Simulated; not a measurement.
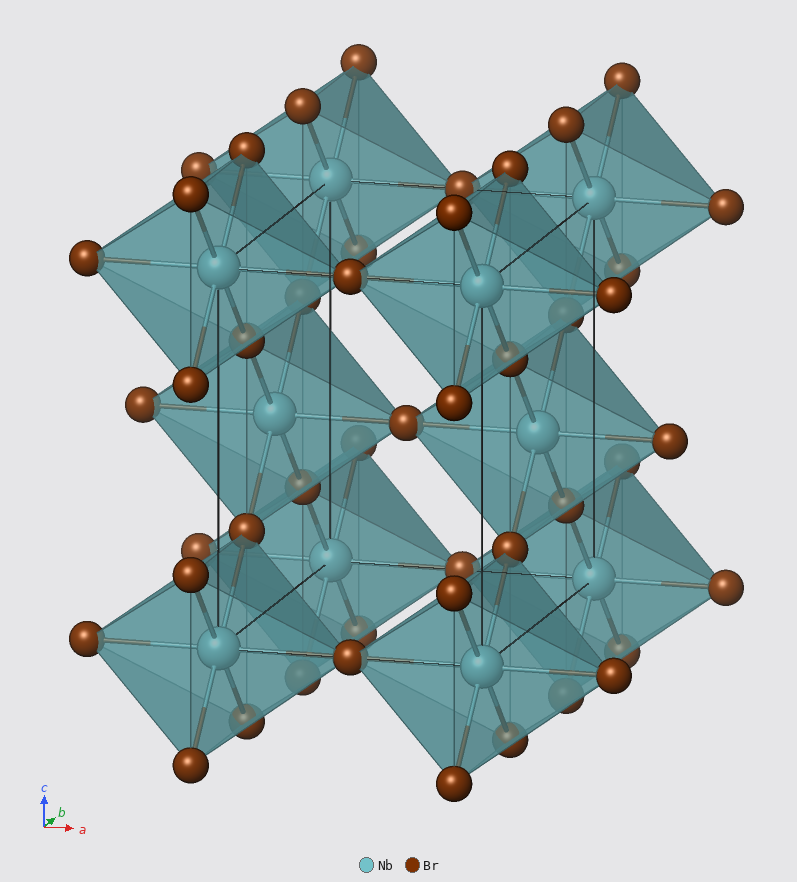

The crystal in a polyhedral representation, seen slightly off an axis. Thin lines show the unit cell, with boundary atoms drawn in all their periodic places. Some neighbours outside the box are added.

NbBr$_{3}$, a = 5.197 Å, b = 7.407 Å, c = 7.407 Å, α = 90.00°, β = 90.00°, γ = 90.00°. Strictly the space group is P4/mmm (No. 123, within 0.01 Å). It is a distorted form of a primitive cubic structure, space group Pm-3m (No. 221) within 0.25 Å: ReO₃ type. The structure comes from a structure type filled with these elements by a generator (whether the compound takes this form wasn't checked). Earlier steps of the study, as a rule a relaxation of our own, may have changed the cell and positions, so they can lie some per cent off the listed ones. It was the input of a calculation with the program.

This one geometry was computed with an electronic-structure code (DFT, plane waves, PAW) at three levels of theory: LDA, r2SCAN and PBEsol.

**Which level gives the highest pressure at this volume, and what does that say about its equilibrium volume?**

Highest: r2SCAN (0.1 GPa), which points to the largest equilibrium volume. Lowest, with the smallest volume: LDA (-3.7 GPa). Levels within 0.5 GPa of each other can't be told apart.

**How does the band gap change with the level of theory?**

All levels give a metal.

**Collect the results in a table.**

| level | cutoff (eV) | k-mesh of the run's cell | gap (eV) | pressure (GPa) | absolute moment (μB/atom) |
| --- | --- | --- | --- | --- | --- |
| LDA | 420 | 6×6×3 | metal | -3.7 | 0.30 |
| r2SCAN | 500 | 6×6×3 | metal | 0.1 | 0.48 |
| PBEsol | 420 | 6×6×3 | metal | -2.1 | 0.38 |

Gaps are taken on the k-mesh, the band path or extra points of each run.

Wall-clock times with 8 atoms in the input: LDA single point, 26 s; PBEsol single point, 28 s; r2SCAN single point, 80 s. They ran on 2 threads of Arm Neoverse V2. Launch command: `dft run input.yaml --threads 2 --pin off --max-ram 2662MiB --backend cpu --events-out ev --progress --plain --runs-dir out`. This isn't a like-for-like benchmark. The hosts were shared, and the program was a development build.
